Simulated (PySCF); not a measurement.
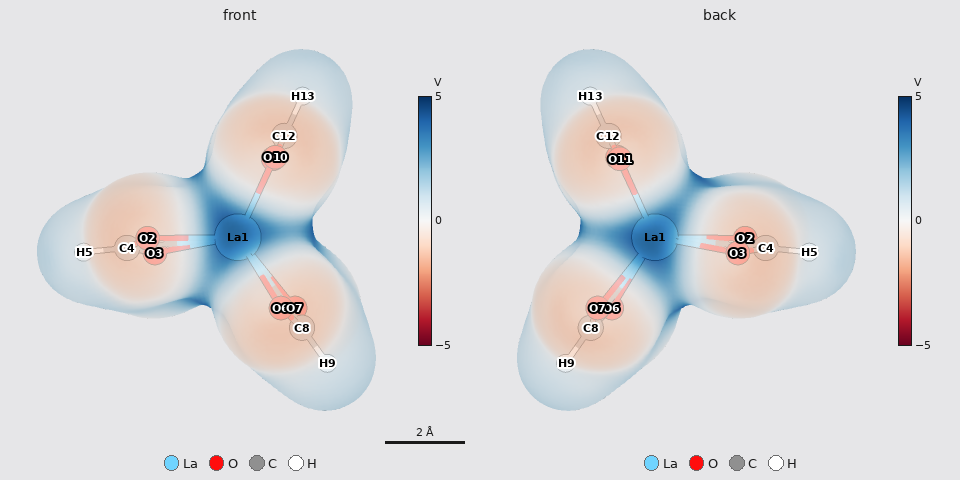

The picture shows: C3H3LaO6. The electrostatic potential painted on the density surface at 0.002 e/bohr³, seen from the front and from behind; red is negative and blue positive.

Core potentials replace the inner electrons of La.

Method: RKS TPSS, La lcecp-1-SVP with ECP46, O def2-SVP, C def2-SVP, H def2-SVP; non-relativistic Hamiltonian with scalar-relativistic core potentials where named; density fitting (PySCF).

```xyz
13

La    0.0000    0.0000    0.0000
O     2.2160   -0.1202    1.1077
O     2.2160    0.1202   -1.1077
C     2.8354    0.0000    0.0000
H     3.9479    0.0000    0.0000
O    -1.0039    1.9792    1.1077
O    -1.2121    1.8590   -1.1077
C    -1.4177    2.4556    0.0000
H    -1.9739    3.4190    0.0000
O    -1.2121   -1.8590    1.1077
O    -1.0039   -1.9792   -1.1077
C    -1.4177   -2.4555    0.0000
H    -1.9740   -3.4189    0.0000
```

Q: Where is the surface potential most negative and most positive?

A: The most negative region (about −1.2 V) lies over the O atoms, the most positive (about +4.4 V) over La1.

Time and hardware: the PySCF run behind this (13 atoms in its input) took 79 s of wall time on 4 threads of Arm Neoverse V2. The host was shared, so the time is rough.
